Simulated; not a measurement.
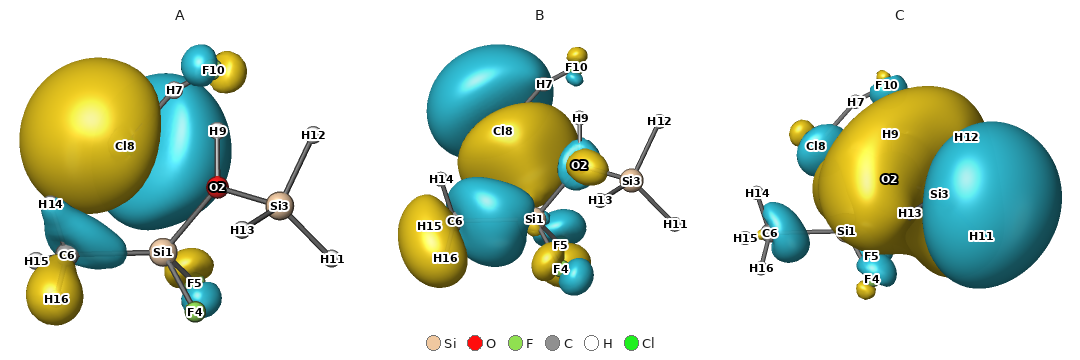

Figure. CH7F2OSi2···ClFH. Three frontier orbitals at ±0.06 Å⁻³ᐟ² (yellow and cyan are the two phases), in no order.

A transition-state structure; geometry: PBE0-D4/def2-TZVP.

All numbers below come from an electronic-structure code, RKS PBE0-D4/def2-TZVPP.

```xyz
16

Si   -0.4985    0.7285    0.5534
O     0.5199   -0.0190   -0.6283
Si    0.1977    0.0494   -2.3189
F    -1.5478    1.1655   -0.6120
F     0.0153    2.1634    0.9636
C    -1.5478   -0.3001    1.6563
H     2.2465   -0.7293    1.0576
Cl    1.4313   -0.0164    2.2141
H     1.4666   -0.5353   -0.3634
F     2.4961   -1.0830    0.0435
H     0.1708    1.4574   -2.7510
H     1.3665   -0.6668   -2.8743
H    -1.0548   -0.6767   -2.5953
H    -1.2214   -1.3401    1.6270
H    -1.4505    0.0373    2.6885
H    -2.5900   -0.2349    1.3392
```

Order the three orbitals by energy and name them.

B is the HOMO−1 (−8.74 eV). It lies mainly on Cl8 (about 75 %), C6 (about 10 %) and Si1 (about 10 %); largely a lone pair of Cl8. A is the HOMO (−8.40 eV). By Hirshfeld shares it lies mainly on Cl8 (about 90 %); largely a lone pair of Cl8. C is the LUMO (−0.79 eV). It lies mainly on Si3 (about 55 %), O2 (about 10 %), H13 (about 5 %), H11 (about 5 %), Si1 (about 5 %) and H12 (about 5 %).

What is the HOMO–LUMO gap?

7.61 eV between the orbital energies.

The PBE0-D4/def2-TZVPP run behind this (16 atoms in its input) needed 4.7 s on one NVIDIA H100 GPU, with 4 threads of AMD EPYC 7R13. Launch command: `dft run in.yaml --threads 4 --pin off --events-out ev --progress --plain --max-ram 66560MiB --backend cuda --devices 0, --max-vram 37GiB`. The host and GPU were shared with other jobs. The program was a development build.
